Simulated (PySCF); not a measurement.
# C₅H₆S: excited-state relaxation

Wanted: excited-state relaxation for C₅H₆S (`Cc1ccsc1`).

Computed with PySCF 2.14.0 and routines of our own; the level stands in each step. Atoms count from 0.

### Step 1. The system as given

12 atoms, charge 0, multiplicity 1; geometry from: GFN2-xTB.

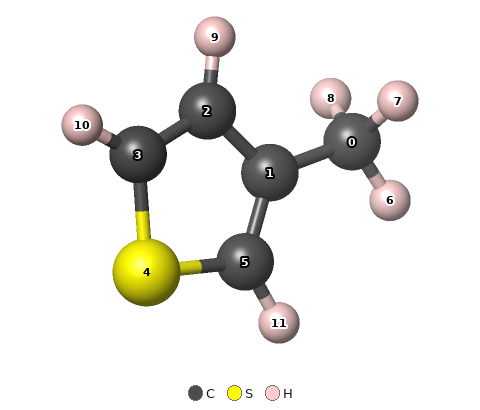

The starting geometry (carbon dark grey, sulfur yellow, hydrogen pink).

### Step 2. Optimising the geometry at LC-wPBE/6-31G*

The job: settings as JSON, then the geometry in Å.

```
{"job": {"xc": "LC-wPBE", "basis": "6-31G*", "grid": 1, "kind": "geom"}, "charge": 0, "multiplicity": 1}
C     -1.714659     0.215386     0.116123
C     -0.260020    -0.109199     0.032633
C      0.749959     0.870270    -0.171083
C      1.997030     0.343805    -0.211785
S      1.983757    -1.363048    -0.001008
C      0.268450    -1.356023     0.140546
H     -2.301883    -0.685999     0.270890
H     -2.046719     0.698122    -0.802411
H     -1.899987     0.901419     0.941973
H      0.540477     1.919394    -0.282010
H      2.931726     0.848634    -0.353541
H     -0.246932    -2.283446     0.293647
```

Started as:

```sh
$ OMP_NUM_THREADS=1 python excited_run.py task.json out
```

One launch serves the whole session: the jobs run in the order shown.

The log of the run:

```text
step   0  E = -592.04262975  max force = 0.009523
step   1  E = -592.04329522  max force = 0.001584
step   2  E = -592.04330747  max force = 0.000898
step   3  E = -592.04331687  max force = 0.000587
step   4  E = -592.04331647  max force = 0.000568
step   5  E = -592.04331826  max force = 0.000181
optimisation converged
```

Wall time 46 s (1 thread of Arm Neoverse V1, shared host); peak memory 0.53 GiB.

Relaxation path:

```
step  energy from step 0 (eV)  largest force component (eV/Å)
   0                   0.0000                          0.4897
   1                  -0.0181                          0.0815
   2                  -0.0184                          0.0462
   3                  -0.0187                          0.0302
   4                  -0.0187                          0.0292
   5                  -0.0187                          0.0093
```

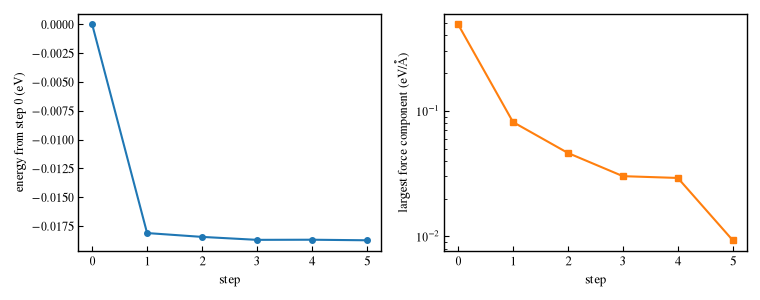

Energy and force, step by step.

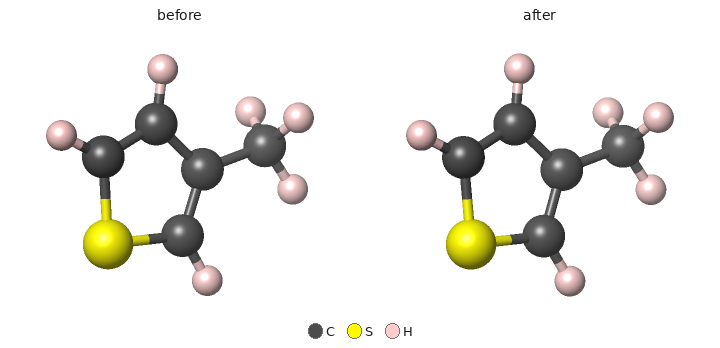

Before and after, at one scale.

Distances of close pairs at the start and the end, largest changes first:

```
  bond  before (Å)  after (Å)  change (Å)
 C1–C2       1.422      1.433      +0.011
C5–H11       1.072      1.083      +0.011
C3–H10       1.072      1.082      +0.010
 C3–S4       1.720      1.710      -0.010
 C2–H9       1.076      1.085      +0.009
 S4–C5       1.721      1.712      -0.009
 C0–C1       1.493      1.499      +0.007
 C0–H6       1.087      1.092      +0.006
```

The final coordinates are the input of the step that follows.

```
                         at the end point                value
  point group (found at 0.08 Å tolerance)                   Cs
rotational constants (GHz, main isotopes)  7.029, 2.472, 1.850
                        dipole moment (D)                 1.01
```

### Step 3. Excited-state relaxation: TDDFT LC-wPBE/6-31G*

The job: settings as JSON, then the geometry in Å.

```
{"job": {"kind": "xopt", "state": "S1", "method": "TDDFT", "freq": false, "xc": "LC-wPBE", "basis": "6-31G*", "grid": 1}, "charge": 0, "multiplicity": 1}
C     -1.878286     0.037882     0.184337
C     -0.421117    -0.286557     0.045657
C      0.601739     0.698125    -0.145622
C      1.843319     0.159763    -0.245647
S      1.805639    -1.545040    -0.113722
C      0.104799    -1.540485     0.081335
H     -2.471180    -0.864929     0.348256
H     -2.259267     0.531445    -0.715308
H     -2.053201     0.712943     1.027859
H      0.404676     1.763358    -0.203788
H      2.781709     0.678516    -0.391246
H     -0.431299    -2.471614     0.214031
```

Level: TDDFT LC-wPBE/6-31G* excited-state geometry optimisation, gas phase.

The log of the run:

```text
final grid: 47048 points
cycle   1  E = -592.0185523804  dE =  1.361e+00  |g| = 2.468e-01  |ddm| = 3.460e+00
cycle   2  E = -592.0400607501  dE = -2.151e-02  |g| = 1.069e-01  |ddm| = 4.973e-01
cycle   3  E = -592.0423229533  dE = -2.262e-03  |g| = 5.929e-02  |ddm| = 1.639e-01
cycle   4  E = -592.0432753147  dE = -9.524e-04  |g| = 1.041e-02  |ddm| = 7.580e-02
cycle   5  E = -592.0433131210  dE = -3.781e-05  |g| = 3.177e-03  |ddm| = 2.311e-02
cycle   6  E = -592.0433172500  dE = -4.129e-06  |g| = 1.081e-03  |ddm| = 6.062e-03
cycle   7  E = -592.0433181008  dE = -8.508e-07  |g| = 3.433e-04  |ddm| = 2.920e-03
cycle   8  E = -592.0433182328  dE = -1.320e-07  |g| = 1.490e-04  |ddm| = 1.104e-03
cycle   9  E = -592.0433182562  dE = -2.346e-08  |g| = 4.903e-05  |ddm| = 5.152e-04
cycle  10  E = -592.0433182582  dE = -1.958e-09  |g| = 2.772e-05  |ddm| = 1.501e-04
cycle  11  E = -592.0433182585  dE = -3.358e-10  |g| = 6.582e-06  |ddm| = 5.321e-05
converged SCF energy = -592.0433182585

vertical S1 at the ground-state geometry: 6.1919 eV
step    E(state)/Eh    max force   excitation/eV  root
  0    -591.81489558   0.072552     6.1610      1
  1    -591.83299398   0.014736     5.2058      1
  2    -591.83553757   0.008247     4.9463      1
  3    -591.83865044   0.017282     4.3749      1
  4    -591.83695448   0.031285     2.3708      1
  5    -591.84329631   0.018460     3.5415      1
  6    -591.84522399   0.012488     3.4229      1
  7    -591.84596183   0.002658     3.0616      1
  8    -591.84606732   0.001925     3.1054      1
  9    -591.84611346   0.001285     3.1712      1
 10    -591.84619438   0.000879     3.1728      1
 11    -591.84642683   0.006513     3.1440      1
 12    -591.84659356   0.005333     3.1605      1
 13    -591.84706931   0.005911     3.1974      1
 14    -591.84732061   0.003867     3.1113      1
 15    -591.84747961   0.002232     3.1268      1
 16    -591.84760726   0.000916     3.1258      1
 17    -591.84769044   0.002002     3.1134      1
 18    -591.84776566   0.002728     3.1060      1
 19    -591.84782464   0.001816     3.1150      1
 20    -591.84784215   0.000520     3.1284      1
 21    -591.84784373   0.000095     3.1314      1
optimisation converged
vertical emission 3.1314 eV, adiabatic 5.3191 eV, Stokes shift 3.0605 eV, reorganisation 0.8728 (excited) and 2.1877 eV (ground)
```

Wall time 5.1 min (1 thread of Arm Neoverse V1, shared host); peak memory 0.6 GiB.

From this job:

```
                 quantity    value
  vertical absorption, S1  6.19 eV
     adiabatic energy, S1  5.32 eV
    vertical emission, S1  3.13 eV
         Stokes shift, S1  3.06 eV
geometry moved (RMSD), S1  0.622 Å
```

Bonds of the start that changed most:

```
 bond  start (Å)  end (Å)
C5–C1      1.360    1.453
C2–C3      1.357    1.430
C1–C2      1.433    1.370
C3–S4      1.710    1.745
S4–C5      1.712    1.727
C0–C1      1.499    1.489
```

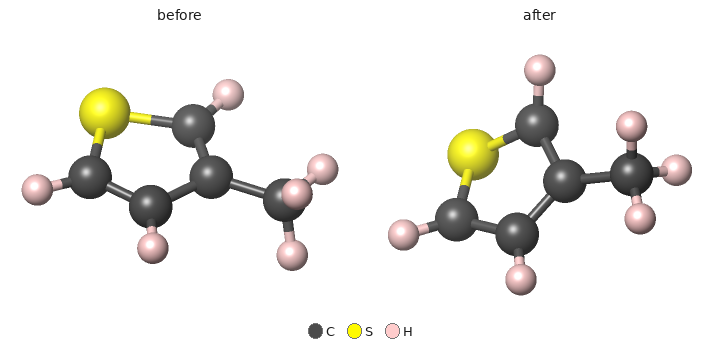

Before and after.

### Step 4. Excited-state relaxation: UKS LC-wPBE/6-31G*

The job, as its differences from that of step 3:

```diff
@@ -1,2 +1,2 @@
-{"job": {"kind": "xopt", "state": "S1", "method": "TDDFT", "freq": false, "xc": "LC-wPBE", "basis": "6-31G*", "grid": 1}, "charge": 0, "multiplicity": 1}
+{"job": {"kind": "xopt", "state": "T1", "method": "UKS", "freq": false, "xc": "LC-wPBE", "basis": "6-31G*", "grid": 1}, "charge": 0, "multiplicity": 1}
 C     -1.878286     0.037882     0.184337
```

With the program's defaults for keys left out, this is: UKS LC-wPBE/6-31G* excited-state geometry optimisation, gas phase.

The log of the run:

```text
final grid: 47048 points
cycle   1  E = -592.0185523804  dE =  1.361e+00  |g| = 2.468e-01  |ddm| = 3.460e+00
cycle   2  E = -592.0400607501  dE = -2.151e-02  |g| = 1.069e-01  |ddm| = 4.973e-01
cycle   3  E = -592.0423229533  dE = -2.262e-03  |g| = 5.929e-02  |ddm| = 1.639e-01
cycle   4  E = -592.0432753147  dE = -9.524e-04  |g| = 1.041e-02  |ddm| = 7.580e-02
cycle   5  E = -592.0433131210  dE = -3.781e-05  |g| = 3.177e-03  |ddm| = 2.311e-02
cycle   6  E = -592.0433172500  dE = -4.129e-06  |g| = 1.081e-03  |ddm| = 6.062e-03
cycle   7  E = -592.0433181008  dE = -8.508e-07  |g| = 3.433e-04  |ddm| = 2.920e-03
cycle   8  E = -592.0433182328  dE = -1.320e-07  |g| = 1.490e-04  |ddm| = 1.104e-03
cycle   9  E = -592.0433182562  dE = -2.346e-08  |g| = 4.903e-05  |ddm| = 5.152e-04
cycle  10  E = -592.0433182582  dE = -1.958e-09  |g| = 2.772e-05  |ddm| = 1.501e-04
cycle  11  E = -592.0433182585  dE = -3.358e-10  |g| = 6.582e-06  |ddm| = 5.321e-05
converged SCF energy = -592.0433182585

vertical T1 at the ground-state geometry: 3.9261 eV
step    E(state)/Eh    max force   <S^2>
  0    -591.90284259   0.132576    2.0333
  1    -591.92741443   0.025835    2.0135
  2    -591.92834197   0.016807    2.0113
  3    -591.92865630   0.008640    2.0096
  4    -591.92894494   0.008029    2.0090
  5    -591.92907170   0.004417    2.0095
  6    -591.92915859   0.001300    2.0130
  7    -591.92918280   0.001117    2.0144
  8    -591.92921369   0.001537    2.0148
  9    -591.92924060   0.000904    2.0144
 10    -591.92936497   0.002687    2.0125
 11    -591.92622585   0.050979    2.0101
 12    -591.92957273   0.023545    2.0091
 13    -591.92977687   0.010001    2.0094
 14    -591.92996670   0.012255    2.0092
 15    -591.93066335   0.026875    2.0094
 16    -591.93130312   0.018424    2.0091
 17    -591.93228899   0.011696    2.0093
 18    -591.93291404   0.004613    2.0099
 19    -591.93341147   0.002218    2.0106
 20    -591.93348143   0.001713    2.0115
 21    -591.93364014   0.002289    2.0170
 22    -591.93376433   0.004149    2.0259
 23    -591.93389643   0.003968    2.0339
 24    -591.93399232   0.000888    2.0351
 25    -591.93400218   0.000387    2.0357
optimisation converged
vertical emission 1.5465 eV, adiabatic 2.9746 eV, Stokes shift 2.3795 eV, reorganisation 0.9514 (excited) and 1.4281 eV (ground)
```

Wall time 8 min (1 thread of Arm Neoverse V1, shared host); peak memory 0.6 GiB.

Warnings kept with the result: 1 SCF or response steps did not converge.

From this job:

```
                                     quantity    value
vertical gap at the ground-state geometry, T1  3.93 eV
                         adiabatic energy, T1  2.97 eV
     vertical gap at the relaxed geometry, T1  1.55 eV
               difference of the two gaps, T1  2.38 eV
                    geometry moved (RMSD), T1  0.575 Å
```

Bonds of the start that changed most:

```
 bond  start (Å)  end (Å)
C5–C1      1.360    1.500
C1–C2      1.433    1.351
C2–C3      1.357    1.427
C3–S4      1.710    1.764
S4–C5      1.712    1.754
C0–C1      1.499    1.489
```

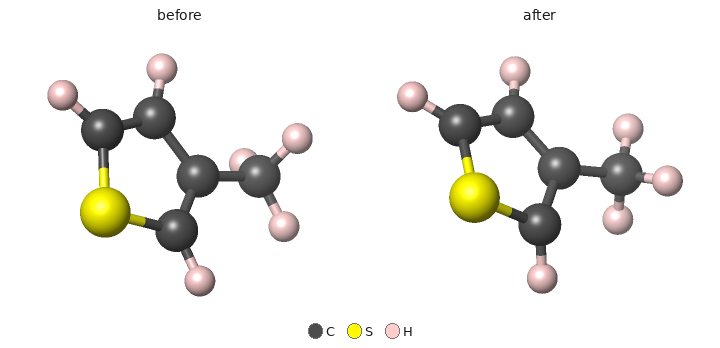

Before and after.

### Step 5. Outcome

```
                                                                  quantity                 value
                                                               point group                    Cs
                                      rotational constants (main isotopes)  7.03, 2.47, 1.85 GHz
                    vertical absorption, S1 (step 3, TDDFT LC-wPBE/6-31G*)               6.19 eV
                       adiabatic energy, S1 (step 3, TDDFT LC-wPBE/6-31G*)               5.32 eV
                      vertical emission, S1 (step 3, TDDFT LC-wPBE/6-31G*)               3.13 eV
                           Stokes shift, S1 (step 3, TDDFT LC-wPBE/6-31G*)               3.06 eV
vertical gap at the ground-state geometry, T1 (step 4, UKS LC-wPBE/6-31G*)               3.93 eV
                         adiabatic energy, T1 (step 4, UKS LC-wPBE/6-31G*)               2.97 eV
     vertical gap at the relaxed geometry, T1 (step 4, UKS LC-wPBE/6-31G*)               1.55 eV
               difference of the two gaps, T1 (step 4, UKS LC-wPBE/6-31G*)               2.38 eV
```

What this shows: The optimisation took 5 steps and gained 0.019 eV; among the close pairs (by a distance rule), C1–C2 changed most, from 1.422 to 1.433 Å. No frequency check was run at this level, so the end point may be a saddle. In steps 3, 4 the harmonic model is doubtful. Where no frequencies were run, the relaxed excited state may be a saddle. In step 3 (excited-state relaxation), among the bonds C5–C1 changes most, from 1.360 to 1.453 Å. The atoms move far more than that, so angles or torsions carry the main change. In step 4 (excited-state relaxation), among the bonds C5–C1 changes most, from 1.360 to 1.500 Å. The atoms move far more than that, so angles or torsions carry the main change. ΔSCF (UKS) and response values aren't on one footing and may follow different states, so their differences aren't method errors alone, and singlets and triplets from the two don't rank.
